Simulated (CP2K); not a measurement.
**GaN: density, localisation and related maps**

Input file:

```
&GLOBAL
  PROJECT gan_scf
  RUN_TYPE ENERGY_FORCE
  PRINT_LEVEL LOW
&END GLOBAL
&FORCE_EVAL
  METHOD QS
  STRESS_TENSOR ANALYTICAL
  &DFT
    BASIS_SET_FILE_NAME BASIS_MOLOPT_UZH
    POTENTIAL_FILE_NAME POTENTIAL_UZH
    &MGRID
      CUTOFF 450
      REL_CUTOFF 60
      NGRIDS 5
    &END MGRID
    &QS
      METHOD GPW
      EPS_DEFAULT 1.0E-10
    &END QS
    &KPOINTS
      SCHEME MONKHORST-PACK 10 10 10
      GAMMA_CENTERED T
      SYMMETRY T
      SYMMETRY_BACKEND SPGLIB
    &END KPOINTS
    &SCF
      SCF_GUESS ATOMIC
      EPS_SCF 1.0E-6
      MAX_SCF 100
      ADDED_MOS 10
      CHOLESKY OFF
      EPS_EIGVAL 1.0E-7
      &DIAGONALIZATION ON
        ALGORITHM STANDARD
      &END DIAGONALIZATION
      &MIXING ON
        METHOD BROYDEN_MIXING
        ALPHA 0.4
        BETA 1.5
        NBUFFER 8
      &END MIXING
      &SMEAR ON
        METHOD FERMI_DIRAC
        ELECTRONIC_TEMPERATURE [K] 580.226
      &END SMEAR
    &END SCF
    &XC
      &XC_FUNCTIONAL
        &GGA_X_PBE
        &END GGA_X_PBE
        &GGA_C_PBE
        &END GGA_C_PBE
      &END XC_FUNCTIONAL
    &END XC
    &PRINT
      &KPOINTS ON
      &END KPOINTS
      &MULLIKEN ON
      &END MULLIKEN
      &MO ON
        ENERGIES T
        OCCUPATION_NUMBERS T
        &EACH
          QS_SCF 0
        &END EACH
        ADD_LAST NUMERIC
      &END MO
      &LOWDIN ON
      &END LOWDIN
      &HIRSHFELD ON
        SHAPE_FUNCTION DENSITY
      &END HIRSHFELD
      &E_DENSITY_CUBE ON
        STRIDE 1
      &END E_DENSITY_CUBE
      &V_HARTREE_CUBE ON
        STRIDE 1
      &END V_HARTREE_CUBE
      &ELF_CUBE ON
        STRIDE 1
      &END ELF_CUBE
    &END PRINT
  &END DFT
  &SUBSYS
    &CELL
      A 2.9806400000 0.0000000000 0.0000000000
      B -1.4903200000 2.5813100000 0.0000000000
      C 0.0000000000 0.0000000000 2.6833700000
      PERIODIC XYZ
    &END CELL
    &COORD
      SCALED
      Ga  0.6666700000 0.3333300000 0.5000000000
      N   0.0000000000 0.0000000000 0.0000000000
    &END COORD
    &KIND Ga
      BASIS_SET TZVP-MOLOPT-PBE-GTH-q13
      POTENTIAL GTH-PBE-q13
    &END KIND
    &KIND N
      BASIS_SET TZVP-MOLOPT-PBE-GTH-q5
      POTENTIAL GTH-PBE-q5
    &END KIND
    &PRINT
      &ATOMIC_COORDINATES ON
      &END ATOMIC_COORDINATES
      &CELL ON
      &END CELL
    &END PRINT
  &END SUBSYS
  &PRINT
    &FORCES ON
    &END FORCES
    &STRESS_TENSOR ON
    &END STRESS_TENSOR
  &END PRINT
&END FORCE_EVAL
```

Command:

```sh
OMP_NUM_THREADS=1 cp2k.psmp -i gan_scf.inp -o gan_scf.out
```

Below, planes, directions and counts refer to the conventional cell (a = 2.98 Å, b = 2.98 Å, c = 2.68 Å, α = 90.00°, β = 90.00°, γ = 120.00°).

Space group P-6m2; a generated structure, not necessarily the stable one; computed pressure about 2 GPa in this cell.

Computed with Kohn-Sham DFT of a periodic cell, PBE, GTH-PBE with UZH-TZVP basis in CP2K.

The density is the valence pseudo-density of a pseudopotential calculation; it isn't the true density close to the nuclei.

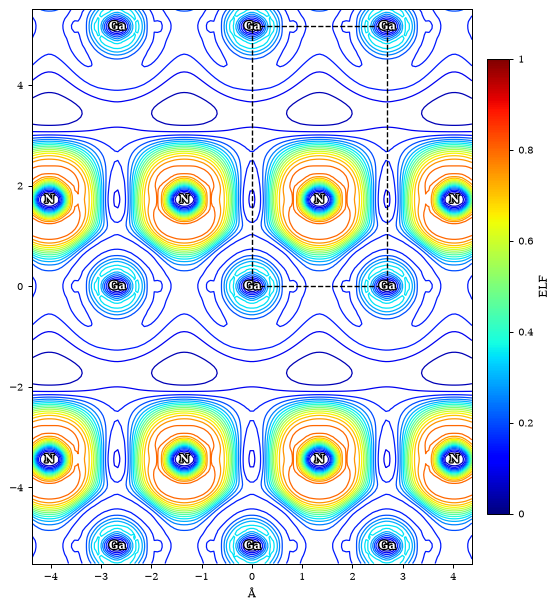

Figure 1. ELF on the (110) plane of the conventional cell.

**What do the fields say about this system?**

- The plane passes through Ga and N nuclei.
- Ga–N (2.18 Å): the ELF peaks at about 0.85 in the valence shell of N, 0.6 Å from its nucleus, and is about 0.35 at the midpoint.

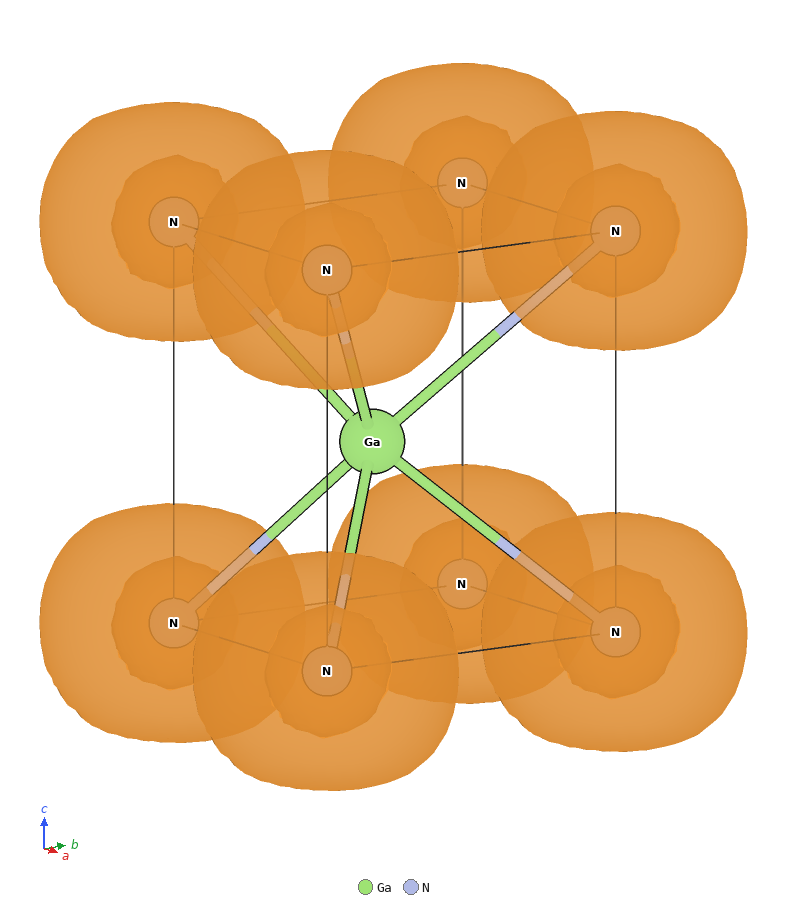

Figure 2. Isosurface of the ELF at 0.7 (orange), seen slightly off an axis. Only the valence region is drawn (cores and ρ < 0.01 e/Å³ removed). Sticks mark near contacts.

**Identify the bonds, lone pairs and shells in this picture.**

At this value the surface marks out one region wrapped around N (its valence shell), counted in one cell of 2 atoms. Regions shared between cells count once.

Time and hardware: the PBE single point behind this (2 atoms in its input) took 3 min (wall time) on one thread of Arm Neoverse V1. The host was shared, so the time is rough.
